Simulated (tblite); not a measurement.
**Geometry relaxation of RuNO$_{3}$ (charge −2)**

RuNO$_{3}$, charge −2, multiplicity 2, computed with GFN2-xTB geometry optimisation, gas phase (tblite 0.8.0).

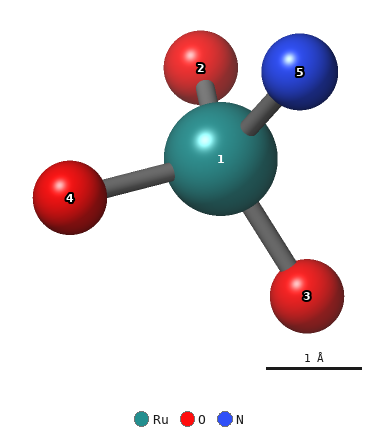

Figure 1. The structure as given in the input (ball-and-stick view, seen at a tilt; atoms are numbered from 1 in the order of the input). Sticks mark near contacts. Bond lengths as drawn: N–Ru 1.67 Å and O–Ru 1.73 to 1.78 Å.

**Input file**
```
{"job": {"kind": "relax", "xc": "GFN2-xTB", "basis": "xTB"}, "charge": -2, "multiplicity": 2}
Ru     0.019600    -0.004200    -0.011100
O     -0.021500    -0.031600     1.716500
O      1.661800    -0.021800    -0.595700
O     -0.842500     1.430700    -0.606900
N     -0.784000    -1.362600    -0.571700
```

The first line tells a small driver script what to run in tblite; the rest is the geometry in Å.

Launched with:
```bash
OMP_NUM_THREADS=1 python <driver script> task.json out
```

**What the program printed**
```
step      E/eV     max force
  0    -500.71381    1.228
  1    -500.75023    0.761
  2    -500.77735    0.104
  3    -500.77824    0.087
  4    -500.77882    0.106
  5    -500.78335    0.270
  6    -500.47317    2.256
  7    -500.78683    0.316
  8    -500.79009    0.358
  9    -500.66996    2.066
 10    -500.80466    0.426
 11    -500.80963    0.398
 12    -500.81918    0.226
 13    -500.82046    0.120
 14    -500.82107    0.073
 15    -500.82146    0.063
 16    -500.82204    0.086
 17    -500.82259    0.117
 18    -500.82327    0.117
 19    -500.82386    0.078
 20    -500.82425    0.060
 21    -500.82441    0.046
 22    -500.82451    0.034
 23    -500.82466    0.041
 24    -500.82482    0.044
 25    -500.82495    0.033
 26    -500.82499    0.019
 27    -500.82501    0.018
 28    -500.82504    0.020
 29    -500.82508    0.028
 30    -500.82512    0.026
 31    -500.82514    0.012
 32    -500.82515    0.005
```

**Trajectory as extended XYZ (Å, eV, eV/Å), 33 frames, from step=0 to step=32**
```
5
Properties=species:S:1:pos:R:3:forces:R:3 step=0 energy=-500.71381
Ru    0.0196   -0.0042   -0.0111   -0.2360   0.0000  -0.4880
O    -0.0215   -0.0316    1.7165    0.0360   0.0480   1.2270
O     1.6618   -0.0218   -0.5957    0.7950   0.0680  -0.2520
O    -0.8425    1.4307   -0.6069   -0.2180   0.3400  -0.1920
N    -0.7840   -1.3626   -0.5717   -0.3760  -0.4560  -0.2950
5
Properties=species:S:1:pos:R:3:forces:R:3 step=1 energy=-500.75023
Ru    0.0162   -0.0042   -0.0181   -0.1280  -0.0650  -0.3050
O    -0.0210   -0.0309    1.7340    0.0160   0.0140   0.7610
O     1.6732   -0.0209   -0.5993    0.5130   0.0650  -0.1580
O    -0.8456    1.4355   -0.6096   -0.1550   0.2570  -0.1440
N    -0.7893   -1.3691   -0.5759   -0.2460  -0.2710  -0.1550
5
Properties=species:S:1:pos:R:3:forces:R:3 step=2 energy=-500.77735
Ru    0.0112   -0.0067   -0.0300    0.0210  -0.0870  -0.0530
O    -0.0203   -0.0303    1.7638   -0.0110  -0.0370   0.0780
O     1.6932   -0.0183   -0.6054    0.0760   0.0630  -0.0140
O    -0.8517    1.4455   -0.6153   -0.0230   0.0700  -0.0540
N    -0.7989   -1.3797   -0.5820   -0.0630  -0.0080   0.0430
5
Properties=species:S:1:pos:R:3:forces:R:3 step=3 energy=-500.77824
Ru    0.0110   -0.0084   -0.0321    0.0660  -0.0500  -0.0240
O    -0.0204   -0.0309    1.7681   -0.0160  -0.0450  -0.0130
O     1.6965   -0.0170   -0.6063    0.0090   0.0660   0.0100
O    -0.8527    1.4477   -0.6167    0.0030   0.0230  -0.0360
N    -0.8010   -1.3809   -0.5819   -0.0610   0.0070   0.0620
5
Properties=species:S:1:pos:R:3:forces:R:3 step=4 energy=-500.77882
Ru    0.0122   -0.0101   -0.0336    0.0950  -0.0330  -0.0260
O    -0.0208   -0.0320    1.7700   -0.0190  -0.0510  -0.0510
O     1.6983   -0.0152   -0.6065   -0.0230   0.0750   0.0270
O    -0.8531    1.4491   -0.6181    0.0170  -0.0130  -0.0250
N    -0.8032   -1.3814   -0.5807   -0.0700   0.0220   0.0760
5
Properties=species:S:1:pos:R:3:forces:R:3 step=5 energy=-500.78335
Ru    0.0244   -0.0226   -0.0445    0.2480   0.0060  -0.0900
O    -0.0240   -0.0416    1.7796   -0.0380  -0.0700  -0.2520
O     1.7084    0.0005   -0.6066   -0.1980   0.1330   0.1260
O    -0.8549    1.4575   -0.6280    0.0990  -0.2330   0.0470
N    -0.8205   -1.3834   -0.5694   -0.1100   0.1640   0.1690
5
Properties=species:S:1:pos:R:3:forces:R:3 step=6 energy=-500.47317
Ru    0.1106   -0.1069   -0.1183   -1.5150   1.1500   1.2140
O    -0.0464   -0.1067    1.8335    0.2770   0.0430  -1.5710
O     1.7685    0.1070   -0.6033   -0.4660  -0.4020   0.0250
O    -0.8640    1.5067   -0.6914    0.8050  -1.4900   0.4470
N    -0.9353   -1.3896   -0.4893    0.8980   0.7000  -0.1150
5
Properties=species:S:1:pos:R:3:forces:R:3 step=7 energy=-500.78683
Ru    0.0291   -0.0270   -0.0476    0.2730   0.0370  -0.1150
O    -0.0253   -0.0456    1.7799   -0.0380  -0.0660  -0.2690
O     1.7104    0.0066   -0.6059   -0.2230   0.1400   0.1460
O    -0.8545    1.4588   -0.6312    0.1170  -0.2860   0.0680
N    -0.8263   -1.3825   -0.5641   -0.1290   0.1750   0.1710
5
Properties=species:S:1:pos:R:3:forces:R:3 step=8 energy=-500.79009
Ru    0.0332   -0.0303   -0.0503    0.2600   0.0550  -0.1160
O    -0.0263   -0.0489    1.7799   -0.0340  -0.0590  -0.2880
O     1.7119    0.0118   -0.6052   -0.2300   0.1380   0.1520
O    -0.8540    1.4594   -0.6336    0.1310  -0.3230   0.0830
N    -0.8313   -1.3817   -0.5597   -0.1270   0.1890   0.1690
5
Properties=species:S:1:pos:R:3:forces:R:3 step=9 energy=-500.66996
Ru    0.1125   -0.0910   -0.1042   -1.6460   0.8560   0.9080
O    -0.0455   -0.1115    1.7726    0.2780   0.1210  -0.7950
O     1.7356    0.1130   -0.5878    0.2570  -0.2640  -0.1490
O    -0.8400    1.4606   -0.6772    0.5570  -0.9730   0.3100
N    -0.9291   -1.3607   -0.4723    0.5540   0.2610  -0.2740
5
Properties=species:S:1:pos:R:3:forces:R:3 step=10 energy=-500.80466
Ru    0.0478   -0.0404   -0.0591    0.0730   0.1640  -0.0400
O    -0.0298   -0.0614    1.7731    0.0030  -0.0210  -0.2730
O     1.7142    0.0320   -0.6006   -0.1410   0.0900   0.1150
O    -0.8491    1.4555   -0.6408    0.1620  -0.3780   0.1110
N    -0.8497   -1.3753   -0.5414   -0.0970   0.1450   0.0870
5
Properties=species:S:1:pos:R:3:forces:R:3 step=11 energy=-500.80963
Ru    0.0524   -0.0423   -0.0616   -0.0300   0.1550  -0.0090
O    -0.0308   -0.0657    1.7686    0.0200  -0.0070  -0.2370
O     1.7143    0.0392   -0.5985   -0.0800   0.0690   0.0870
O    -0.8462    1.4515   -0.6424    0.1540  -0.3530   0.1020
N    -0.8563   -1.3724   -0.5350   -0.0650   0.1360   0.0570
5
Properties=species:S:1:pos:R:3:forces:R:3 step=12 energy=-500.81918
Ru    0.0614   -0.0438   -0.0669   -0.2190   0.0300   0.0450
O    -0.0325   -0.0762    1.7511    0.0640   0.0230  -0.0380
O     1.7133    0.0585   -0.5913    0.0990   0.0260   0.0080
O    -0.8352    1.4340   -0.6440    0.0620  -0.1500   0.0220
N    -0.8735   -1.3621   -0.5177   -0.0060   0.0710  -0.0370
5
Properties=species:S:1:pos:R:3:forces:R:3 step=13 energy=-500.82046
Ru    0.0592   -0.0425   -0.0665   -0.1150   0.0020   0.0350
O    -0.0315   -0.0763    1.7479    0.0610   0.0170   0.0180
O     1.7135    0.0600   -0.5901    0.0800   0.0250   0.0120
O    -0.8330    1.4290   -0.6430    0.0140  -0.0620  -0.0150
N    -0.8747   -1.3598   -0.5172   -0.0400   0.0170  -0.0510
5
Properties=species:S:1:pos:R:3:forces:R:3 step=14 energy=-500.82107
Ru    0.0566   -0.0417   -0.0659   -0.0150  -0.0200   0.0280
O    -0.0299   -0.0758    1.7472    0.0560   0.0070   0.0360
O     1.7149    0.0610   -0.5892    0.0320   0.0220   0.0250
O    -0.8319    1.4257   -0.6428   -0.0190  -0.0040  -0.0410
N    -0.8762   -1.3588   -0.5182   -0.0540  -0.0050  -0.0490
5
Properties=species:S:1:pos:R:3:forces:R:3 step=15 energy=-500.82146
Ru    0.0552   -0.0419   -0.0654    0.0350  -0.0280   0.0270
O    -0.0280   -0.0758    1.7476    0.0530   0.0000   0.0310
O     1.7166    0.0627   -0.5881   -0.0110   0.0140   0.0360
O    -0.8316    1.4235   -0.6437   -0.0320   0.0170  -0.0500
N    -0.8787   -1.3580   -0.5192   -0.0460  -0.0030  -0.0430
5
Properties=species:S:1:pos:R:3:forces:R:3 step=16 energy=-500.82204
Ru    0.0539   -0.0434   -0.0645    0.0770  -0.0270   0.0210
O    -0.0239   -0.0763    1.7487    0.0480  -0.0090   0.0150
O     1.7193    0.0664   -0.5855   -0.0710  -0.0040   0.0480
O    -0.8315    1.4204   -0.6467   -0.0380   0.0240  -0.0550
N    -0.8843   -1.3566   -0.5210   -0.0160   0.0170  -0.0300
5
Properties=species:S:1:pos:R:3:forces:R:3 step=17 energy=-500.82259
Ru    0.0535   -0.0454   -0.0629    0.0770  -0.0130   0.0090
O    -0.0188   -0.0770    1.7501    0.0420  -0.0170   0.0030
O     1.7209    0.0700   -0.5821   -0.1030  -0.0210   0.0510
O    -0.8320    1.4175   -0.6506   -0.0330   0.0130  -0.0490
N    -0.8901   -1.3547   -0.5234    0.0160   0.0390  -0.0150
5
Properties=species:S:1:pos:R:3:forces:R:3 step=18 energy=-500.82327
Ru    0.0534   -0.0479   -0.0602    0.0420   0.0130  -0.0110
O    -0.0111   -0.0779    1.7519    0.0310  -0.0260  -0.0040
O     1.7210    0.0737   -0.5768   -0.1030  -0.0350   0.0440
O    -0.8333    1.4140   -0.6565   -0.0190  -0.0100  -0.0330
N    -0.8965   -1.3515   -0.5272    0.0470   0.0570   0.0040
5
Properties=species:S:1:pos:R:3:forces:R:3 step=19 energy=-500.82386
Ru    0.0534   -0.0493   -0.0574   -0.0050   0.0370  -0.0260
O    -0.0036   -0.0785    1.7534    0.0180  -0.0310  -0.0020
O     1.7189    0.0750   -0.5716   -0.0610  -0.0350   0.0260
O    -0.8351    1.4111   -0.6618   -0.0060  -0.0250  -0.0180
N    -0.9000   -1.3480   -0.5315    0.0530   0.0540   0.0190
5
Properties=species:S:1:pos:R:3:forces:R:3 step=20 energy=-500.82425
Ru    0.0529   -0.0487   -0.0556   -0.0310   0.0460  -0.0230
O     0.0012   -0.0787    1.7544    0.0070  -0.0320   0.0030
O     1.7158    0.0737   -0.5682   -0.0020  -0.0230   0.0080
O    -0.8367    1.4095   -0.6649   -0.0040  -0.0200  -0.0120
N    -0.8997   -1.3454   -0.5346    0.0300   0.0280   0.0230
5
Properties=species:S:1:pos:R:3:forces:R:3 step=21 energy=-500.82441
Ru    0.0523   -0.0473   -0.0553   -0.0250   0.0380  -0.0080
O     0.0026   -0.0791    1.7547    0.0030  -0.0300   0.0030
O     1.7142    0.0721   -0.5672    0.0260  -0.0110   0.0000
O    -0.8374    1.4090   -0.6657   -0.0100  -0.0030  -0.0160
N    -0.8983   -1.3442   -0.5354    0.0060   0.0060   0.0200
5
Properties=species:S:1:pos:R:3:forces:R:3 step=22 energy=-500.82451
Ru    0.0518   -0.0459   -0.0555   -0.0140   0.0250   0.0080
O     0.0034   -0.0800    1.7549    0.0010  -0.0270  -0.0010
O     1.7139    0.0713   -0.5665    0.0340  -0.0040  -0.0030
O    -0.8380    1.4085   -0.6666   -0.0150   0.0120  -0.0200
N    -0.8976   -1.3434   -0.5352   -0.0060  -0.0060   0.0170
5
Properties=species:S:1:pos:R:3:forces:R:3 step=23 energy=-500.82466
Ru    0.0511   -0.0437   -0.0557    0.0010   0.0080   0.0270
O     0.0049   -0.0824    1.7551    0.0000  -0.0220  -0.0090
O     1.7142    0.0707   -0.5652    0.0320   0.0040  -0.0060
O    -0.8391    1.4078   -0.6688   -0.0170   0.0290  -0.0240
N    -0.8976   -1.3420   -0.5343   -0.0160  -0.0190   0.0110
5
Properties=species:S:1:pos:R:3:forces:R:3 step=24 energy=-500.82482
Ru    0.0504   -0.0412   -0.0557    0.0080  -0.0080   0.0390
O     0.0070   -0.0862    1.7552    0.0000  -0.0140  -0.0160
O     1.7154    0.0707   -0.5634    0.0180   0.0090  -0.0060
O    -0.8407    1.4073   -0.6725   -0.0100   0.0360  -0.0230
N    -0.8986   -1.3402   -0.5325   -0.0160  -0.0240   0.0060
5
Properties=species:S:1:pos:R:3:forces:R:3 step=25 energy=-500.82495
Ru    0.0500   -0.0395   -0.0552    0.0030  -0.0110   0.0310
O     0.0088   -0.0900    1.7551    0.0020  -0.0060  -0.0140
O     1.7169    0.0714   -0.5618   -0.0020   0.0110  -0.0040
O    -0.8421    1.4073   -0.6763    0.0040   0.0260  -0.0150
N    -0.9002   -1.3388   -0.5306   -0.0060  -0.0190   0.0020
5
Properties=species:S:1:pos:R:3:forces:R:3 step=26 energy=-500.82499
Ru    0.0500   -0.0392   -0.0547   -0.0070  -0.0050   0.0130
O     0.0095   -0.0917    1.7547    0.0030  -0.0040  -0.0050
O     1.7175    0.0722   -0.5613   -0.0120   0.0090  -0.0020
O    -0.8425    1.4076   -0.6780    0.0140   0.0110  -0.0070
N    -0.9011   -1.3385   -0.5296    0.0020  -0.0110   0.0010
5
Properties=species:S:1:pos:R:3:forces:R:3 step=27 energy=-500.82501
Ru    0.0499   -0.0394   -0.0543   -0.0120   0.0010   0.0000
O     0.0096   -0.0922    1.7545    0.0030  -0.0040   0.0040
O     1.7175    0.0727   -0.5613   -0.0140   0.0070  -0.0010
O    -0.8422    1.4080   -0.6786    0.0170   0.0020  -0.0040
N    -0.9014   -1.3387   -0.5292    0.0050  -0.0060   0.0020
5
Properties=species:S:1:pos:R:3:forces:R:3 step=28 energy=-500.82504
Ru    0.0497   -0.0396   -0.0539   -0.0150   0.0070  -0.0110
O     0.0099   -0.0927    1.7543    0.0030  -0.0040   0.0110
O     1.7171    0.0734   -0.5612   -0.0130   0.0050  -0.0010
O    -0.8416    1.4084   -0.6792    0.0180  -0.0050  -0.0010
N    -0.9016   -1.3390   -0.5288    0.0070  -0.0030   0.0020
5
Properties=species:S:1:pos:R:3:forces:R:3 step=29 energy=-500.82508
Ru    0.0489   -0.0396   -0.0533   -0.0140   0.0120  -0.0210
O     0.0105   -0.0940    1.7541    0.0020  -0.0040   0.0190
O     1.7162    0.0747   -0.5610   -0.0090   0.0030  -0.0010
O    -0.8402    1.4089   -0.6807    0.0160  -0.0120   0.0010
N    -0.9020   -1.3396   -0.5281    0.0060   0.0010   0.0020
5
Properties=species:S:1:pos:R:3:forces:R:3 step=30 energy=-500.82512
Ru    0.0477   -0.0391   -0.0529   -0.0090   0.0120  -0.0210
O     0.0116   -0.0960    1.7543    0.0000  -0.0030   0.0200
O     1.7150    0.0764   -0.5605   -0.0040   0.0000  -0.0020
O    -0.8384    1.4093   -0.6828    0.0090  -0.0130   0.0020
N    -0.9024   -1.3401   -0.5269    0.0030   0.0040   0.0010
5
Properties=species:S:1:pos:R:3:forces:R:3 step=31 energy=-500.82514
Ru    0.0468   -0.0385   -0.0529   -0.0020   0.0060  -0.0090
O     0.0124   -0.0977    1.7547   -0.0020  -0.0020   0.0120
O     1.7142    0.0775   -0.5601    0.0000   0.0000  -0.0030
O    -0.8372    1.4094   -0.6845    0.0030  -0.0080   0.0010
N    -0.9027   -1.3403   -0.5260    0.0010   0.0040   0.0000
5
Properties=species:S:1:pos:R:3:forces:R:3 step=32 energy=-500.82515
Ru    0.0466   -0.0382   -0.0531    0.0020   0.0010   0.0010
O     0.0126   -0.0981    1.7550   -0.0020  -0.0010   0.0040
O     1.7141    0.0776   -0.5601    0.0000   0.0000  -0.0030
O    -0.8371    1.4092   -0.6849    0.0000  -0.0030  -0.0010
N    -0.9028   -1.3402   -0.5259    0.0000   0.0020  -0.0010
```

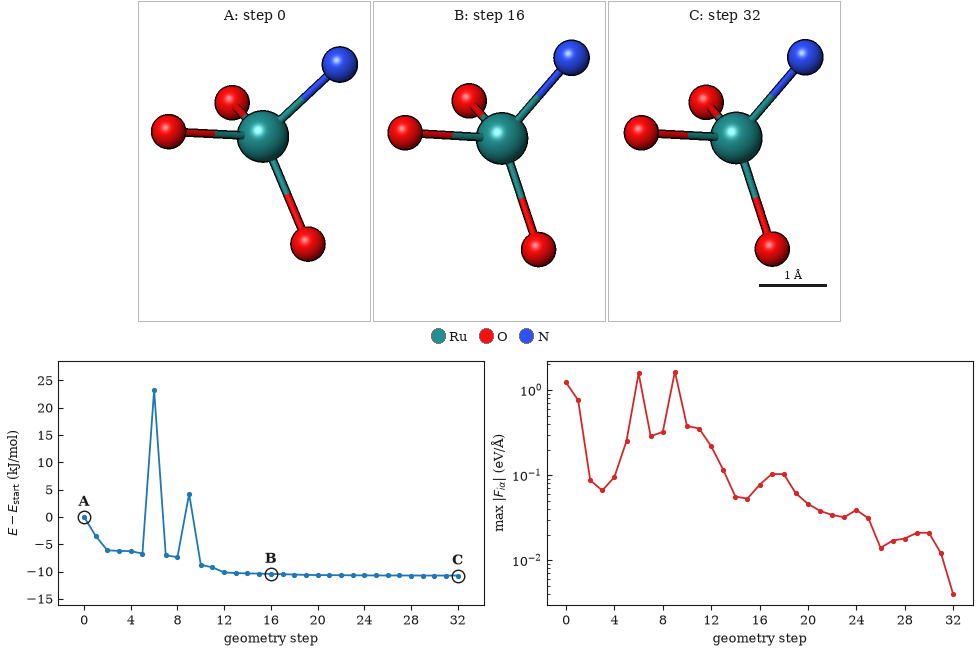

Figure 2. Frames of the relaxation (ball-and-stick view, seen at an oblique angle) above the curves, on which the letters mark them (steps are counted from 0).

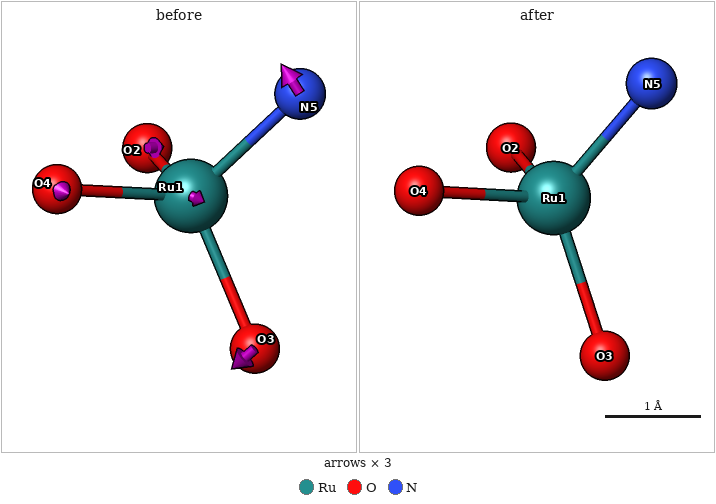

Figure 3. Before (left) and after (right) the relaxation, at one scale (ball-and-stick view, seen at an oblique angle). The pink arrows give the displacements, magnified 3 times. Over 32 geometry steps the energy falls by 10.7 kJ/mol. Largest force component: 1.2 eV/Å at the start, 0.004 eV/Å at the end. The atom that moves furthest after the best rigid fit is N5 (0.13 Å). By element the largest moves are N 0.13 Å, O 0.12 Å, Ru 0.06 Å. Among the contacts that change: Ru1–O2 1.728 → 1.809 Å, Ru1–O4 1.777 → 1.810 Å, Ru1–N5 1.675 → 1.679 Å. Among the angles that change: O3–Ru1–N5 109.4° → 120.6°, O2–Ru1–N5 108.1° → 104.2°, O2–Ru1–O3 110.9° → 108.1°. (Atoms are counted from 1 in the order of the input.)

**Results in brief**

- outcome: converged
- total energy: −500.8251 eV
- hardware: 1 CPU thread, shared host
- peak memory: 0.34 GiB

The GFN2-xTB geometry optimisation behind this (5 atoms in its input) took 0.08 s (wall time) on one thread of Arm Neoverse V2. The machine was shared with other jobs, which can slow a run.
